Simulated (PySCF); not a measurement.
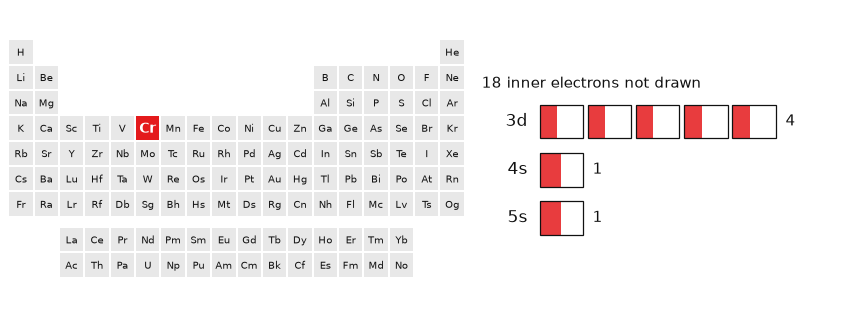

*Left, the place of chromium in the periodic table; right, the outer shells of the nominal configuration: a box for each of the 2l + 1 orbitals, shaded by the share of the shell that is filled, with the electron count at the right.*

## Cr: atomic calculation

System: Cr, configuration 1s2 2s2 2p6 3s2 3p6 3d4 4s1 5s1, multiplicity 7.
Method: unrestricted PBE0, aug-cc-pVTZ-DK, spin-free X2C-1e, Gaussian nucleus (PySCF).

## The input
```python
from pyscf import gto, scf, dft, mp, cc
import basis_set_exchange as bse
mol = gto.M(atom="Cr 0 0 0", charge=0, spin=6, symmetry="D2h",
            basis=gto.basis.parse(bse.get_basis("aug-cc-pVTZ-DK", elements=["Cr"], fmt="nwchem")),
            nucmod="G")
mf = dft.UKS(mol, xc="PBE0").sfx2c1e()
mf.irrep_nelec = {'Ag': (6, 3), 'B1g': (1, 0), 'B2g': (1, 0), 'B3g': (1, 0), 'B1u': (2, 2), 'B2u': (2, 2), 'B3u': (2, 2)}
mf.kernel()
```

The script is an equivalent of what the driver set up; the driver started from orbitals of its own, so the log can be shorter than this script's would be, and it computed the properties (radii, ⟨L²⟩, response) afterwards. It held the occupations shell by shell, which the script's counts by irreducible representation don't always enforce.

## Log (extracts)
```
damping factor = 0
level_shift factor = 0
DIIS = <class 'pyscf.scf.diis.CDIIS'>
diis_start_cycle = 1
diis_space = 10
diis_damp = 0
SCF conv_tol = 1e-09
SCF conv_tol_grad = None
number electrons alpha = 15  beta = 9
XC functionals = PBE0
    C. Adamo and V. Barone.,  J. Chem. Phys. 110, 6158 (1999)
    M. Ernzerhof and G. E. Scuseria.,  J. Chem. Phys. 110, 5029 (1999)
cycle= 1 E= -1050.35678821802  delta_E= -0.00881  |g|= 0.0235  |ddm|= 1.41
cycle= 2 E= -1050.35688710678  delta_E= -9.89e-05  |g|= 0.0174  |ddm|= 0.241
cycle= 3 E= -1050.35695451637  delta_E= -6.74e-05  |g|= 0.00358  |ddm|= 0.0887
cycle= 4 E= -1050.35695863495  delta_E= -4.12e-06  |g|= 0.000279  |ddm|= 0.0437
cycle= 5 E= -1050.35695906497  delta_E= -4.3e-07  |g|= 7.06e-05  |ddm|= 0.018
cycle= 6 E= -1050.35695920437  delta_E= -1.39e-07  |g|= 3.61e-05  |ddm|= 0.00553
cycle= 7 E= -1050.35695926019  delta_E= -5.58e-08  |g|= 7.39e-06  |ddm|= 0.00304
cycle= 8 E= -1050.35695926212  delta_E= -1.93e-09  |g|= 6.17e-07  |ddm|= 0.00087
cycle= 9 E= -1050.35695926213  delta_E= -6.37e-12  |g|= 5.52e-07  |ddm|= 6.72e-05
converged SCF energy = -1050.35695926213  <S^2> = 12.000343  2S+1 = 7.000098
```

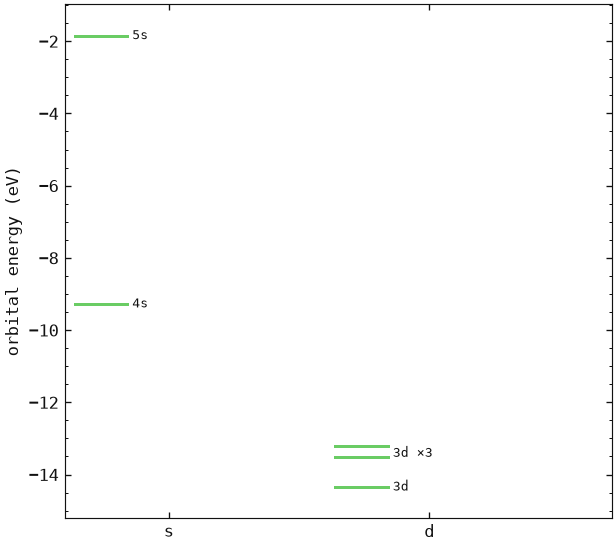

*Orbital energies of the mean field, from the top down to −14.3 eV, by angular momentum, α spin at the left of each column and β at the right; ×n counts the orbitals under one label. Empty levels that the record names by l alone aren't drawn.*

The highest filled orbital is 5s α at −1.85 eV, the lowest empty one d α at −8.69 eV.

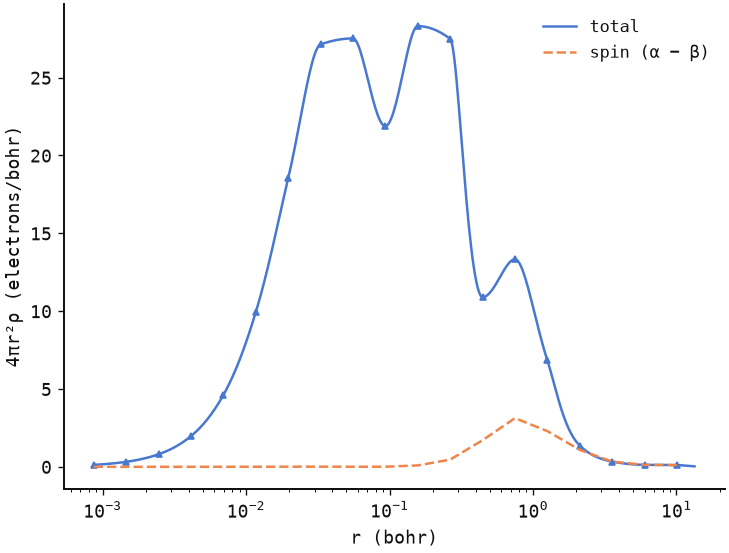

*Spherically averaged radial density 4πr²ρ of the mean field and its spin part; markers are the stored points, which are sparse, and the line is a monotone interpolation between them.*

The largest stored value is 28.3 electrons/bohr at r = 0.16 bohr. Root-mean-square radii of the shells: 2s 0.318, 3s 0.964, 3p 1.04, 3d 1.42, 4s 3.14, 5s 9.01 bohr.

## Summary

| quantity | value |
| --- | --- |
| outcome | converged |
| total energy | −1050.3570 hartree |
| ⟨S²⟩ | 12.000 |
| ⟨L²⟩ | 6.01 |
| SCF iterations | 9 |
| hardware | 1 CPU thread, shared host |
| CPU time | 96 s (integrals apart) |

## Notes

The driver held the occupations shell by shell, and empty d and p levels lie below the filled 5s. The script shown fixes the counts by irreducible representation only, so by itself it can fall to another configuration. This is not the ground configuration of the species. Limits: unstable response matrix: no polarizability.
